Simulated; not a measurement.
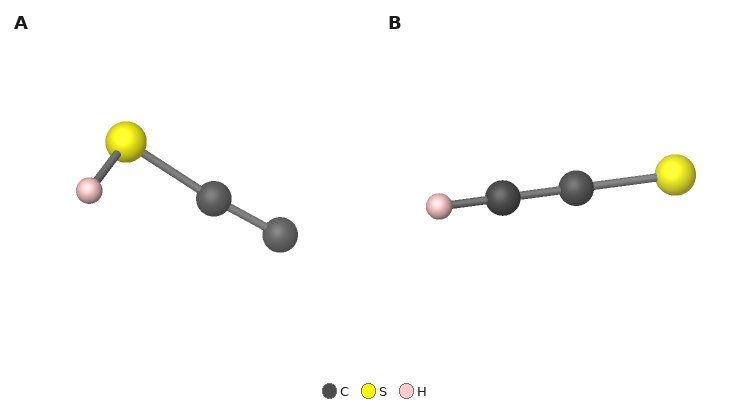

2 stationary structures of one formula. State: charge −1, singlet. Geometries: PBE0-D4/def2-TZVPD. Electronic energies: RHF-CCSD(T) (frozen core)/def2-TZVPPD, without zero-point energy. No frequency run is at hand to confirm each as a minimum.

> Rank them by energy, lowest first.

B is lowest (C∞v); A lies 168.3 kJ/mol above it.

Give E(B) − E(A) in kJ/mol at these levels too: PBE0-D4/def2-TZVPD; RHF-CCSD(T) (frozen core)/def2-TZVPPD; B3LYP-D4/def2-TZVPPD; PBE-D4/def2-TZVPPD; ωB97M-V/def2-TZVPPD; PBE0-D4/def2-TZVPPD; r2SCAN-D4/def2-TZVPPD.

```json
{"level": "PBE0-D4/def2-TZVPD", "E(B) − E(A) (kJ/mol)": "−180.4"}
{"level": "RHF-CCSD(T) (frozen core)/def2-TZVPPD", "E(B) − E(A) (kJ/mol)": "−168.3"}
{"level": "B3LYP-D4/def2-TZVPPD", "E(B) − E(A) (kJ/mol)": "−178.0"}
{"level": "PBE-D4/def2-TZVPPD", "E(B) − E(A) (kJ/mol)": "−178.8"}
{"level": "ωB97M-V/def2-TZVPPD", "E(B) − E(A) (kJ/mol)": "−169.5"}
{"level": "PBE0-D4/def2-TZVPPD", "E(B) − E(A) (kJ/mol)": "−180.2"}
{"level": "r2SCAN-D4/def2-TZVPPD", "E(B) − E(A) (kJ/mol)": "−180.5"}
```

Cost: 14 timed runs behind this (inputs of 4 atoms) took 1.1 to 12 s of wall time each (median 1.9 s), on 2 threads of AMD EPYC 7R32. Of these: PBE-D4/def2-TZVPPD (2 runs), 1.1 s each; PBE0-D4/def2-TZVPD (2 runs), 12 s each. Each time covers all that its run computed. The hosts were shared with other jobs. The program was a development build.
